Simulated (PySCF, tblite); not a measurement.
**C6H9GeNS: geometry, infrared bands and NMR shifts**

Wanted: the infrared bands and NMR shifts of C6H9GeNS (`C=Cc1cc([CH2][GeH3])sn1`), by calculation.

Computed with tblite 0.8.0 and PySCF 2.14.0, with density-fitted response routines of our own, on a single molecule in the gas phase. Atoms count from 0, in the outputs and in this text.

## Step 1: The molecule as given

18 atoms, charge 0, multiplicity 1; geometry from: force field or distance geometry start.

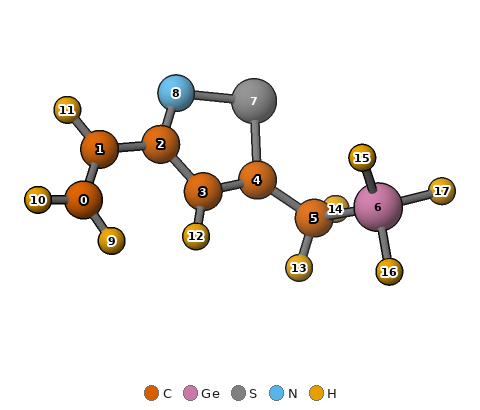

The starting geometry (carbon orange, germanium pink, sulfur grey, nitrogen blue, hydrogen amber), atoms numbered.

## Step 2: Geometry optimisation with GFN2-xTB

The job: settings as JSON, then the geometry in Å.

```
{"job": {"kind": "relax", "xc": "GFN2-xTB", "basis": "xTB"}, "charge": 0, "multiplicity": 1}
C      3.211500     1.007900    -0.628800
C      2.781700     0.639400     0.546000
C      1.449100     0.012200     0.731100
C      0.602800    -0.175200    -0.313000
C     -0.592300    -0.759300     0.012700
C     -1.761700    -1.138500    -0.801400
Ge    -3.084100     0.255900    -0.975400
S     -0.643900    -1.074300     1.821600
N      1.032100    -0.363100     1.921600
H      2.667900     0.926500    -1.541900
H      4.196600     1.454100    -0.677100
H      3.417500     0.769400     1.420800
H      0.829000     0.091600    -1.347100
H     -1.380600    -1.389300    -1.811000
H     -2.268200    -2.058700    -0.404800
H     -2.762700     1.543000    -0.181900
H     -3.216700     0.597600    -2.484100
H     -4.486700    -0.332900    -0.564000
```

Launch:

```bash
OMP_NUM_THREADS=1 python probes_run.py task.json out
```

The driver reads the jobs from task.json and runs them one after another.

Standard output:

```text
step      E/eV     max force
  0    -692.48015    4.248
  1    -692.97960    2.770
  2    -693.18274    1.169
  3    -693.22192    0.618
  4    -693.24041    0.338
  5    -693.25640    0.363
  6    -693.26983    0.329
  7    -693.28040    0.286
  8    -693.29041    0.228
  9    -693.29807    0.205
 10    -693.30330    0.173
 11    -693.30688    0.121
 12    -693.30979    0.144
 13    -693.31263    0.131
 14    -693.31528    0.119
 15    -693.31767    0.119
 16    -693.32032    0.130
 17    -693.32378    0.139
 18    -693.32794    0.174
 19    -693.33195    0.176
 20    -693.33543    0.166
 21    -693.33863    0.156
 22    -693.34151    0.153
 23    -693.34373    0.135
 24    -693.34515    0.091
 25    -693.34603    0.068
 26    -693.34669    0.071
 27    -693.34719    0.055
 28    -693.34749    0.039
 29    -693.34767    0.040
 30    -693.34784    0.039
 31    -693.34802    0.036
 32    -693.34822    0.039
 33    -693.34844    0.044
 34    -693.34869    0.047
 35    -693.34898    0.045
 36    -693.34924    0.036
 37    -693.34943    0.026
 38    -693.34955    0.029
 39    -693.34966    0.028
 40    -693.34979    0.036
 41    -693.34994    0.033
 42    -693.35013    0.036
 43    -693.35033    0.040
 44    -693.35054    0.041
 45    -693.35077    0.038
 46    -693.35099    0.036
 47    -693.35125    0.040
 48    -693.35156    0.041
 49    -693.35189    0.043
 50    -693.35214    0.033
 51    -693.35232    0.036
 52    -693.35247    0.037
 53    -693.35263    0.035
 54    -693.35280    0.034
 55    -693.35299    0.036
 56    -693.35318    0.029
 57    -693.35337    0.032
 58    -693.35354    0.035
 59    -693.35368    0.026
 60    -693.35382    0.027
 61    -693.35398    0.029
 62    -693.35415    0.033
 63    -693.35429    0.025
 64    -693.35441    0.023
 65    -693.35453    0.024
 66    -693.35467    0.034
 67    -693.35484    0.038
 68    -693.35500    0.027
 69    -693.35513    0.024
 70    -693.35527    0.031
 71    -693.35545    0.048
 72    -693.35566    0.049
 73    -693.35590    0.041
 74    -693.35616    0.040
 75    -693.35649    0.044
 76    -693.35692    0.070
 77    -693.35743    0.062
 78    -693.35802    0.072
 79    -693.35846    0.064
 80    -693.35913    0.061
 81    -693.35958    0.077
 82    -693.36036    0.062
 83    -693.36091    0.063
 84    -693.36176    0.076
 85    -693.36274    0.080
 86    -693.36440    0.095
 87    -693.36588    0.099
 88    -693.36771    0.111
 89    -693.36765    0.254
 90    -693.37169    0.091
 91    -693.37449    0.080
 92    -693.38152    0.183
 93    -693.38421    0.170
 94    -693.38917    0.122
 95    -693.39081    0.119
 96    -693.39207    0.102
 97    -693.39277    0.160
 98    -693.39506    0.113
 99    -693.39715    0.066
100    -693.39965    0.057
101    -693.40119    0.071
102    -693.40209    0.063
103    -693.40287    0.056
104    -693.40354    0.043
105    -693.40393    0.043
106    -693.40421    0.044
107    -693.40449    0.044
108    -693.40486    0.054
109    -693.40529    0.043
110    -693.40559    0.035
111    -693.40576    0.032
112    -693.40591    0.028
113    -693.40609    0.041
114    -693.40629    0.031
115    -693.40648    0.044
116    -693.40664    0.035
117    -693.40681    0.039
118    -693.40700    0.034
119    -693.40719    0.030
120    -693.40733    0.029
121    -693.40743    0.022
122    -693.40751    0.023
123    -693.40759    0.016
124    -693.40765    0.015
125    -693.40769    0.013
126    -693.40772    0.011
127    -693.40774    0.010
```

The steps of the relaxation: (not every step is listed)

```tsv
step	energy from step 0 (eV)	largest force (eV/Å)
0	0.0000	4.2481
1	-0.4995	2.7697
2	-0.7026	1.1694
3	-0.7418	0.6185
4	-0.7603	0.3378
5	-0.7763	0.3625
6	-0.7897	0.3286
7	-0.8003	0.2863
8	-0.8103	0.2282
19	-0.8518	0.1758
30	-0.8677	0.0388
41	-0.8698	0.0333
52	-0.8723	0.0366
63	-0.8741	0.0255
74	-0.8760	0.0396
85	-0.8826	0.0803
96	-0.9119	0.1023
107	-0.9243	0.0439
118	-0.9269	0.0341
122	-0.9274	0.0234
123	-0.9274	0.0162
124	-0.9275	0.0154
125	-0.9275	0.0130
126	-0.9276	0.0107
127	-0.9276	0.0102
```

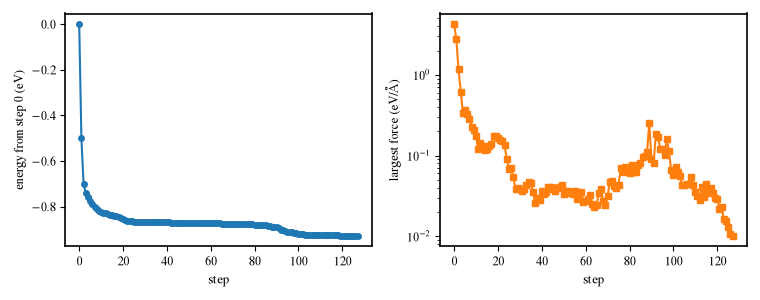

Energy and largest force along the relaxation.

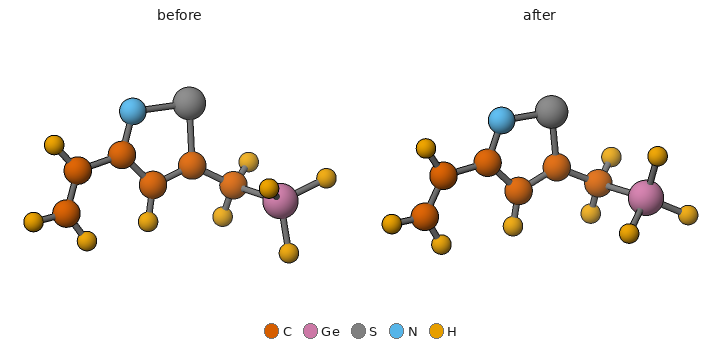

The geometry before (left) and after (right).

Distances of close pairs at the start and the end, largest changes first:

```tsv
bond	before (Å)	after (Å)	change (Å)
S7–N8	1.823	1.625	-0.199
C4–S7	1.837	1.732	-0.105
Ge6–H17	1.576	1.496	-0.080
C2–C3	1.357	1.421	+0.064
Ge6–H16	1.553	1.494	-0.059
C5–Ge6	1.930	1.986	+0.057
Ge6–H15	1.546	1.492	-0.054
C1–C2	1.484	1.449	-0.036
```

The final coordinates are the input of the step that follows.

## Step 3: Vibrational analysis with GFN2-xTB

The job: settings as JSON, then the geometry in Å.

```
{"job": {"kind": "ir", "xc": "GFN2-xTB", "basis": "xTB"}, "charge": 0, "multiplicity": 1}
C      3.378461     0.946995    -0.687990
C      2.740613     0.723271     0.454905
C      1.416716     0.147338     0.575275
C      0.564519    -0.267166    -0.483075
C     -0.608566    -0.766937     0.000622
C     -1.796681    -1.249171    -0.730205
Ge    -3.140904     0.208318    -0.849837
S     -0.572920    -0.672052     1.729314
N      0.914644    -0.021267     1.781761
H      2.949282     0.709472    -1.646644
H      4.363612     1.379934    -0.703666
H      3.197919     0.971859     1.402692
H      0.805696    -0.204732    -1.528212
H     -1.512083    -1.568710    -1.734307
H     -2.243992    -2.101204    -0.215762
H     -3.565999     0.629037     0.517295
H     -2.556771     1.393958    -1.545373
H     -4.342304    -0.252624    -1.613209
```

Standard output:

```text
mode    cm-1     km/mol
  1      21.7      0.52
  2      65.0      0.52
  3      78.1      0.01
  4     108.3      0.01
  5     170.0      1.08
  6     183.5      2.00
  7     270.8      1.46
  8     300.4      0.07
  9     438.4      1.24
 10     447.5     27.19
 11     452.2     25.03
 12     472.2     17.92
 13     534.9      1.03
 14     585.5      6.63
 15     604.0     14.60
 16     631.8     48.18
 17     693.9     26.95
 18     714.5      1.13
 19     762.1    411.35
 20     784.6    106.74
 21     801.3     22.00
 22     849.8     47.76
 23     857.3    113.46
 24     864.5     69.06
 25     888.6     14.83
 26     968.9      5.04
 27    1011.8     18.67
 28    1030.0      6.55
 29    1064.4     23.50
 30    1119.7      4.92
 31    1172.1     56.19
 32    1196.4      7.01
 33    1264.5      0.89
 34    1385.2     13.51
 35    1407.7     41.29
 36    1426.8      4.59
 37    1446.9     25.45
 38    1545.3     26.60
 39    1671.6      1.88
 40    1992.4    137.70
 41    2080.7    460.77
 42    2095.3    371.38
 43    2956.5     21.60
 44    2963.6     14.63
 45    3076.8     12.63
 46    3109.2     12.54
 47    3132.0     22.97
 48    3136.9     40.74
```

Which atoms move in the most intense modes:

```tsv
cm⁻¹	km/mol	atoms
762	411.4	H16 33 %, H15 31 %, H17 31 %
785	106.7	C5 21 %, H13 19 %, H14 18 %, H17 11 %
857	113.5	H15 43 %, H16 42 %, H17 12 %
864	69.1	N8 76 %, S7 18 %
1172	56.2	H14 37 %, H13 36 %, C5 23 %
1992	137.7	H17 50 %, H16 27 %, H15 23 %
2081	460.8	H17 47 %, H16 41 %, H15 11 %
2095	371.4	H15 66 %, H16 31 %
```

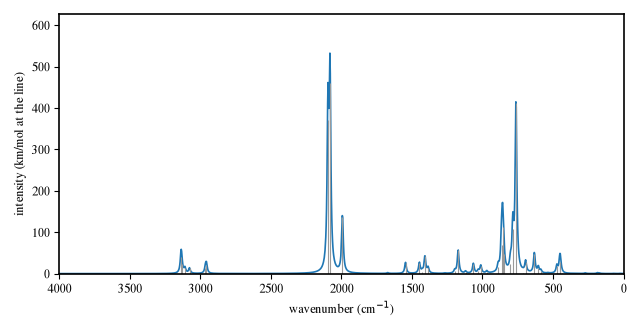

The infrared spectrum from these modes, unscaled. Lines are broadened to a width of 14 cm⁻¹ (Lorentzian).

## Step 4: Nuclear shieldings: PBE0/pcSseg-1

Same as in step 3 but for these lines:

```diff
@@ -1,2 +1,2 @@
-{"job": {"kind": "ir", "xc": "GFN2-xTB", "basis": "xTB"}, "charge": 0, "multiplicity": 1}
+{"job": {"kind": "nmr", "xc": "PBE0", "basis": "pcSseg-1"}, "charge": 0, "multiplicity": 1}
 C      3.378461     0.946995    -0.687990
```

Method: GIAO PBE0/pcSseg-1 NMR shielding, non-relativistic, gas phase.

Standard output:

```text
coarse grid: 72184 points
cycle   1  E = -2762.8632545330  dE =  8.270e-01  |g| = 9.153e-01  |ddm| = 4.412e+00
cycle   2  E = -2762.8279013282  dE =  3.535e-02  |g| = 9.527e-01  |ddm| = 1.256e+00
cycle   3  E = -2762.9335497888  dE = -1.056e-01  |g| = 1.809e-01  |ddm| = 8.537e-01
cycle   4  E = -2762.9393817690  dE = -5.832e-03  |g| = 9.661e-02  |ddm| = 2.717e-01
cycle   5  E = -2762.9414095625  dE = -2.028e-03  |g| = 2.025e-02  |ddm| = 1.175e-01
cycle   6  E = -2762.9415184902  dE = -1.089e-04  |g| = 6.823e-03  |ddm| = 3.341e-02
cycle   7  E = -2762.9415284821  dE = -9.992e-06  |g| = 2.243e-03  |ddm| = 8.060e-03
final grid: 151376 points
cycle   8  E = -2762.9415590280  dE =  2.388e-06  |g| = 3.908e-03  |ddm| = 6.289e-03
cycle   9  E = -2762.9415497330  dE =  9.295e-06  |g| = 7.293e-03  |ddm| = 1.049e-02
cycle  10  E = -2762.9415626798  dE = -1.295e-05  |g| = 4.851e-04  |ddm| = 7.173e-03
cycle  11  E = -2762.9415627420  dE = -6.223e-08  |g| = 1.082e-04  |ddm| = 6.680e-04
cycle  12  E = -2762.9415627448  dE = -2.838e-09  |g| = 2.434e-05  |ddm| = 1.288e-04
cycle  13  E = -2762.9415627450  dE = -1.401e-10  |g| = 5.489e-06  |ddm| = 3.165e-05
converged SCF energy = -2762.9415627450

GIAO shielding tensors (ppm)
atom      isotropic    diamagn.    paramagn.     s11        s22        s33       span
  0 C       63.528     256.754    -193.226    -47.620     71.323    166.881    214.501
  1 C       44.723     249.735    -205.012    -69.551     55.526    148.196    217.747
  2 C       15.548     257.168    -241.619    -49.489     -4.295    100.430    149.919
  3 C       66.793     255.827    -189.033    -10.443     64.876    145.946    156.389
  4 C        7.151     266.983    -259.833    -72.519    -27.491    121.462    193.982
  5 C      172.567     247.731     -75.164    153.146    171.448    193.106     39.960
  6 Ge    1525.436    2754.820   -1229.384   1423.053   1478.313   1674.943    251.891
  7 S      121.284    1059.553    -938.269    -66.303    192.213    237.943    304.246
  8 N      -71.023     333.184    -404.207   -323.155    -89.146    199.231    522.386
  9 H       25.658      33.904      -8.246     23.381     23.665     29.928      6.547
 10 H       25.887      26.584      -0.697     24.187     24.626     28.849      4.661
 11 H       24.487      28.521      -4.034     21.821     23.250     28.389      6.568
 12 H       24.401      36.672     -12.271     20.936     22.629     29.638      8.701
 13 H       28.799      30.491      -1.692     23.386     27.702     35.310     11.924
 14 H       28.916      29.528      -0.612     23.986     27.793     34.969     10.983
 15 H       28.081      28.992      -0.911     20.945     24.542     38.756     17.810
 16 H       28.180      29.185      -1.004     21.361     24.301     38.880     17.519
 17 H       27.760      28.050      -0.290     21.131     21.843     40.308     19.177
```

It took 1.9 min on 1 thread of Arm Neoverse N1, shared host; peak memory 1 GiB.

Shifts follow as δ = σ(reference) − σ, with reference shieldings (ppm) from runs at the same level and on the same kind of geometry: 1H TMS 31.72, 13C TMS 186.9, 15N NH3 267.7, 33S CS2 504, 73Ge GeMe4 1331. The references are single molecules in the gas phase, so shifts against H2O, NH3, PH3, H3PO4 or CFCl3 are not on the usual liquid scales and can be off by tens of ppm. Atoms listed in one row are averaged.

```tsv
atoms	environment	σ (ppm)	δ (ppm)
C4	substituted aromatic carbon next to the ring sulfur	7.2	179.8
C2	substituted aromatic carbon next to a ring nitrogen	15.5	171.4
C1	alkene CH	44.7	142.2
C0	terminal =CH2 carbon	63.5	123.4
C3	aromatic CH	66.8	120.1
C5	sp3 CH2 bonded to Ge, on an aromatic ring	172.6	14.4
H12	hydrogen on an aromatic CH	24.40	7.32
H11	hydrogen on an alkene CH	24.49	7.23
H9	hydrogen on a terminal =CH2 carbon	25.66	6.06
H10	hydrogen on a terminal =CH2 carbon	25.89	5.83
H15, H16, H17	hydrogen on a germanium bonded to C	28.01	3.71
H13, H14	hydrogen on an sp3 CH2 bonded to Ge, on an aromatic ring	28.86	2.86
Ge6	germanium bonded to C, 3 H	1525	-194
S7	aromatic ring sulfur	121	382
N8	pyridine-type nitrogen of an azole	-71.0	338.8
```

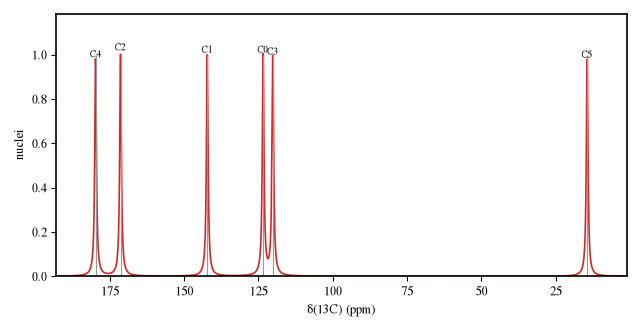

13C lines at the computed shifts, without couplings. Lines are broadened to a width of 0.66 ppm (Lorentzian).

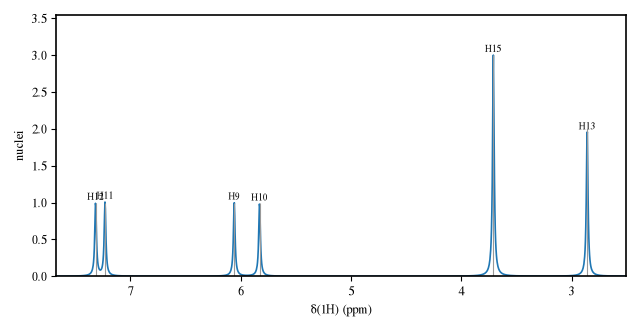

1H lines at the computed shifts, without couplings. Lines are broadened to a width of 0.02 ppm (Lorentzian).

Charges from the same density, by scheme (e):

```tsv
atoms	Mulliken	IAO	Hirshfeld	ESP fit
C0	-0.12	-0.31	-0.09	-0.40
C1	-0.11	-0.14	-0.05	-0.22
C2	0.07	0.11	0.04	0.48
C3	0.02	-0.24	-0.09	-0.35
C4	-0.44	-0.13	-0.02	0.00
C5	-0.33	-0.50	-0.15	-0.41
Ge6	0.25	0.50	0.31	0.44
S7	0.44	0.48	0.16	0.19
N8	-0.51	-0.48	-0.20	-0.48
```

Hirshfeld charges:

C0 -0.09; C1 -0.05; C2 0.04; C3 -0.09; C4 -0.02; C5 -0.15; Ge6 0.31; S7 0.16; N8 -0.20; H9 0.05; H10 0.05; H11 0.05; H12 0.06; H13 0.05; H14 0.04; H15 -0.07; H16 -0.07; H17 -0.07

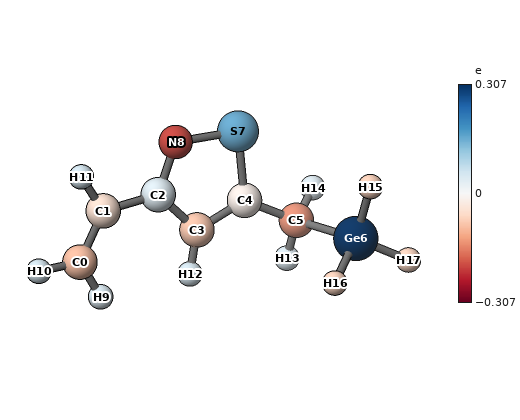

Hirshfeld charges, as colours on the atoms.

Mayer bond orders: C0–C1 1.93, C1–C2 1.12, C2–C3 1.16, C3–C4 1.54, C4–C5 1.03, C5–Ge6 0.90, C4–S7 1.18, S7–N8 1.17, N8–C2 1.56.

Ring of atoms C2, C3, C4, S7, N8: NICS(0) -10.4, NICS(1) -10.3, NICS(1)zz -23.5 ppm (means of both faces).

Orbitals, density, ELF and potential are computed afterwards from the orbital file.

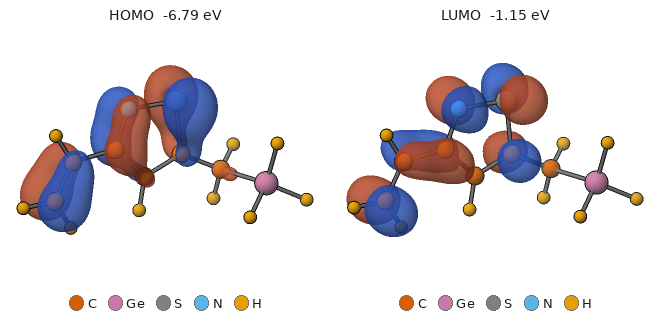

PBE0/pcSseg-1 orbitals near the gap, drawn at the value that encloses 70 % of each; the two colours are the two signs.

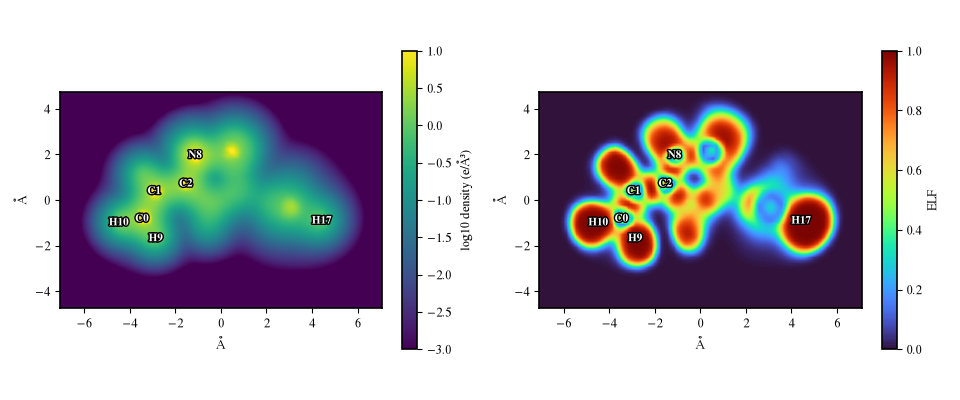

Density (left) and ELF (right) in a plane through or near 7 of the atoms.

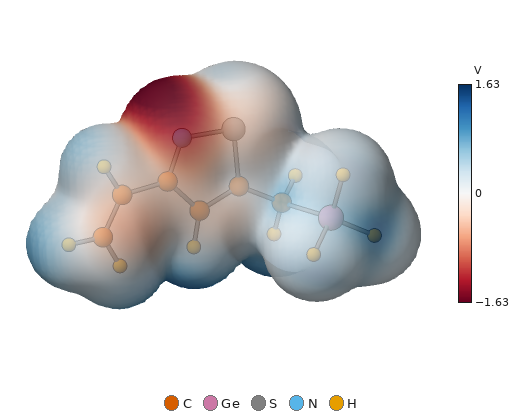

The potential that a unit positive charge feels on the 0.002 e/bohr³ surface, from -1.63 V near N8 to 1.21 V near H12.

## Step 5: What came out

| quantity | value |
| --- | --- |
| strongest single infrared mode (GFN2-xTB) | 2081 cm⁻¹, 461 km/mol |
| zero-point energy (GFN2-xTB) | 78.4 kcal/mol |
| 13C shifts against TMS (PBE0/pcSseg-1) | 179.8, 171.4, 142.2, 123.4, 120.1, 14.4 ppm |
| 1H shifts against TMS (PBE0/pcSseg-1, means over atoms taken as alike) | 7.32, 7.23, 6.06, 5.83, 3.71, 2.86 ppm |
| 73Ge shifts against GeMe4 (PBE0/pcSseg-1) | -194 ppm |
| 33S shifts against CS2 (PBE0/pcSseg-1) | 382 ppm |
| 15N shifts against NH3 (PBE0/pcSseg-1) | 338.8 ppm |
| surface potential, least and greatest | -1.63 V and 1.21 V |

In words: Over 127 steps the energy fell by 0.928 eV; of the close pairs, S7–N8 changed most, 1.823 to 1.625 Å. No mode is imaginary among the 48: a minimum at this level. The strongest single mode, at 2081 cm⁻¹, moves mainly H17 and H16. GFN2-xTB is a fitted tight-binding method: band positions and strengths are rough. Its intensities can rank the bands wrongly. At PBE0/pcSseg-1: The largest span, 522 ppm, is at N8, where the paramagnetic term is -404 ppm. NICS(1)zz of -23 ppm above the planar ring from C2 marks a diatropic (aromatic) ring current. At PBE0/pcSseg-1, counted by nearest atom on the grid, the HOMO lies on S7 28 %; C0 19 %, the LUMO on N8 23 %; S7 15 %. Spin-orbit coupling is left out, which matters for shieldings and couplings at and beside the heavy atoms.
